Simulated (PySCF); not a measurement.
## Electronic structure of C2H3BN2O2S (SMILES OB(O)c1ncsn1) in real space

```tsv
atom	x (Å)	y (Å)	z (Å)
O	2.0666	-0.0701	1.1433
B	1.3581	0.0728	-0.0032
O	1.9831	0.2947	-1.1671
C	-0.2229	-0.0207	0.0343
N	-1.0385	0.1016	-1.0411
C	-2.2663	-0.0177	-0.6855
S	-2.4289	-0.2875	1.0202
N	-0.8132	-0.2301	1.1927
H	1.5366	-0.2202	1.9267
H	2.9384	0.3396	-1.1007
H	-3.1075	0.0403	-1.3455
```

Geometry: GFN2-xTB.

The calculation used PBE0/def2-SVPD, SCF density, gas phase (PySCF 2.14.0).

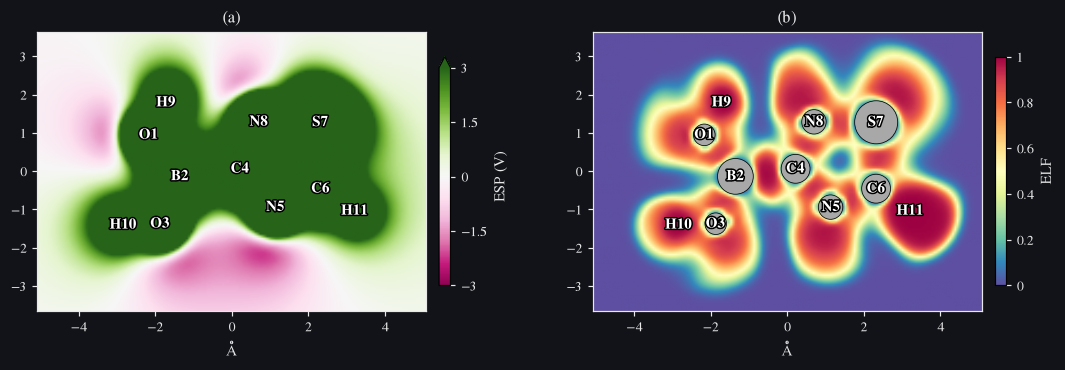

Figure 1. (a) electrostatic potential; (b) ELF on the molecular plane. Grey discs cover the atomic cores in the ELF map.

### Read the bonding off the picture.

The section cuts through O, B, C, N, S and H sites. C–N (1.28 Å): the ELF peaks at about 0.90 between the atoms, as expected for localised, covalent bonding. B–O (1.34 Å): the ELF peaks at about 0.90 between the atoms (a polar covalent bond). C–B (1.58 Å): the ELF peaks at about 1 between the atoms: localised, covalent bonding. S–N (1.63 Å): the ELF peaks at about 0.90 between the atoms (a covalent bond). C–S (1.73 Å): the ELF peaks at about 0.90 between the atoms (localised, covalent bonding). The ELF also peaks beside O3, N5, O1, N8 and S7, away from the bonds: lone-pair regions. In this plane, outside the dense part of the molecule, the potential is most negative (−2.2 V) near N5.

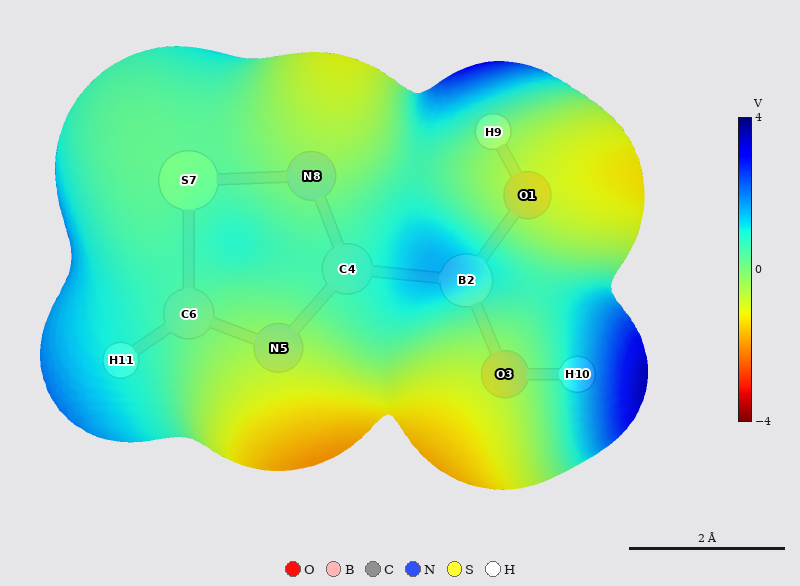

Figure 2. The electrostatic potential painted on the density surface at 0.004 e/bohr³, seen at a tilt; red is negative and blue positive.

### Describe the electrostatic potential map.

The most negative region (about −1.9 V) lies over N5, the most positive (about +3.3 V) over H10. N5 is a likely acceptor of a hydrogen bond.

The TDDFT PBE0/def2-SVPD run behind this (11 atoms in its input) took 31 s (wall time) on one thread of Arm Neoverse V1, with a peak memory of 0.8 GiB. The host was shared with other jobs.
